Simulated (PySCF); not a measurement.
| atom | x (Å) | y (Å) | z (Å) |
| --- | --- | --- | --- |
| C | 4.6583 | -0.8027 | -0.3786 |
| S | 2.9669 | -0.7383 | -1.0465 |
| Si | 2.2996 | 1.0488 | -0.0844 |
| P | 0.2449 | 1.4865 | -0.7836 |
| Si | -0.8905 | -0.2283 | 0.1150 |
| C | -2.6790 | 0.3362 | 0.2829 |
| C | -3.6881 | -0.5959 | 0.8919 |
| C | -3.7524 | -0.2899 | -0.5645 |
| H | 5.2057 | 0.0806 | -0.6903 |
| H | 5.1227 | -1.6933 | -0.7874 |
| H | 4.6202 | -0.8629 | 0.7038 |
| H | 2.4532 | 0.8301 | 1.3593 |
| H | 3.1902 | 2.1440 | -0.4768 |
| H | 0.0132 | 2.3769 | 0.2436 |
| H | -0.3793 | -0.6267 | 1.4392 |
| H | -0.7528 | -1.3569 | -0.8082 |
| H | -2.8274 | 1.3881 | 0.5018 |
| H | -4.4438 | -0.1810 | 1.5426 |
| H | -3.3534 | -1.5778 | 1.1897 |
| H | -3.4668 | -1.0631 | -1.2611 |
| H | -4.5504 | 0.3426 | -0.9247 |

Geometry: GFN2-xTB.

All numbers below come from PBE0/pcSseg-1, SCF density, gas phase, non-relativistic (PySCF).

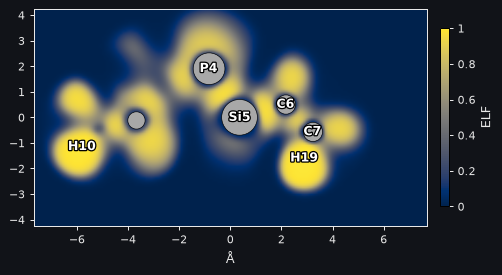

C₄H₁₃PSSi₂ (SMILES CS[SiH2]P[SiH2]C1CC1). Electron localisation function on the plane of atoms Si5, C6 and C7. Grey discs cover the atomic cores.

**What does the map show?**

- The section cuts through P, Si, C and H sites.
- C–C (1.50 Å): the ELF peaks at about 0.85 between the atoms; a shared electron pair.
- C–Si (1.88 Å): the ELF peaks at about 0.95 between the atoms, as expected for a shared electron pair.
- C–H (1.08 Å): the ELF climbs to about 1 towards the hydrogen, as it does in any bond to H (an ordinary covalent bond to hydrogen).
- The ELF also peaks beside S2 and P4, away from the bonds: lone-pair regions.

Timing: the PBE0/pcSseg-1 NMR shielding run behind this (21 atoms in its input) took 1.7 min of wall time on one thread of Arm Neoverse N1, with a peak memory of 1.1 GiB. The host was shared, so the time is rough.
